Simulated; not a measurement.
Input of the run:

```
crystal:
  lattice:
    - [4.2185570056, 0.0, 0.0]
    - [-2.1092785028, 5.8828650706, 0.0]
    - [0.0, 0.0, 24.5449922819]
  atoms:
    - { symbol: Si, position: [0.4106941589, 0.8213883179, 0.3055613102] }
    - { symbol: Ac, position: [0.6928329907, 0.3856659814, 0.3250051792] }
    - { symbol: Si, position: [0.9749718225, 0.949943645, 0.3444490481] }
    - { symbol: Si, position: [0.1035271496, 0.2070542993, 0.4222245241] }
    - { symbol: Ac, position: [0.3856659814, 0.7713319629, 0.4416683931] }
    - { symbol: Si, position: [0.6678048132, 0.3356096264, 0.461112262] }
    - { symbol: Si, position: [0.7963601404, 0.5927202807, 0.538887738] }
    - { symbol: Ac, position: [0.0784989721, 0.1569979443, 0.5583316069] }
    - { symbol: Si, position: [0.3606378039, 0.7212756079, 0.5777754759] }
    - { symbol: Si, position: [0.4891931311, 0.9783862622, 0.6555509519] }
    - { symbol: Ac, position: [0.7713319629, 0.5426639257, 0.6749948208] }
    - { symbol: Si, position: [0.0534707947, 0.1069415893, 0.6944386898] }
basis:
  ecutwfc: 600
  ecutrho_ratio: 5
kpoints:
  mp_grid: { grid: [9, 6, 1] }
hamiltonian:
  xc: pbe
scf:
  occupations: { method: gaussian, width: 0.1 }
output:
  forces: true
  eigenvalues: true
  write_density: true
  write_potential: true
  elf: true
  volumetric_format: npy
efield:
  axis: 3
  dipole_correction: true
  ramp_width: 0.04
```

Launched with:
```bash
dft run input.yaml --threads 2 --pin off --max-ram 5632MiB --backend cpu --events-out ev --progress --plain --runs-dir out
```

What does the potential across the slab give for the work function?

The work function is 3.36 eV, the same on both faces. The two vacuum levels agree, so the slab has no net dipole along its normal. The outermost atoms are 9.5 Å apart, which leaves 15.0 Å of vacuum in a cell 24.5 Å high.

The atoms aren't at rest in this cell (largest force 0.6 eV/Å), so the relaxed material can differ. Spin-orbit coupling is left out, which matters for Ac.

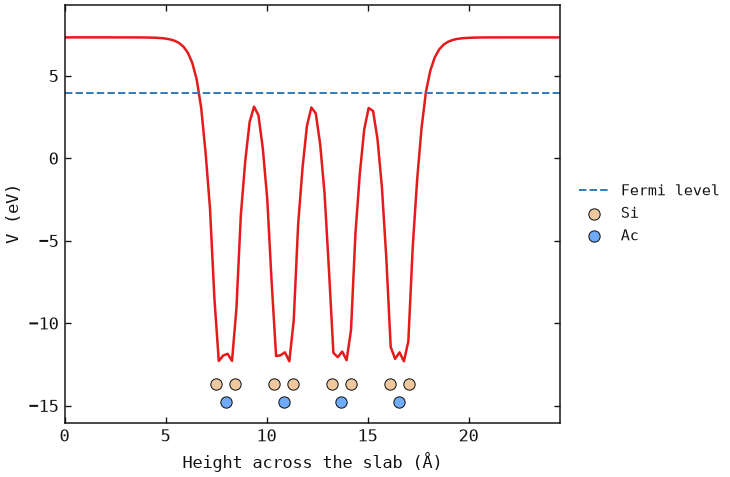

Plane-averaged electrostatic potential energy of an electron across the slab; circles at the bottom mark the heights of the atoms.

Timing: the PBE single point behind this (12 atoms in its input) took 2.8 min of wall time on 2 threads of Arm Neoverse V2, with a peak memory of 2.8 GiB. The host was shared with other jobs. The program was a development build.
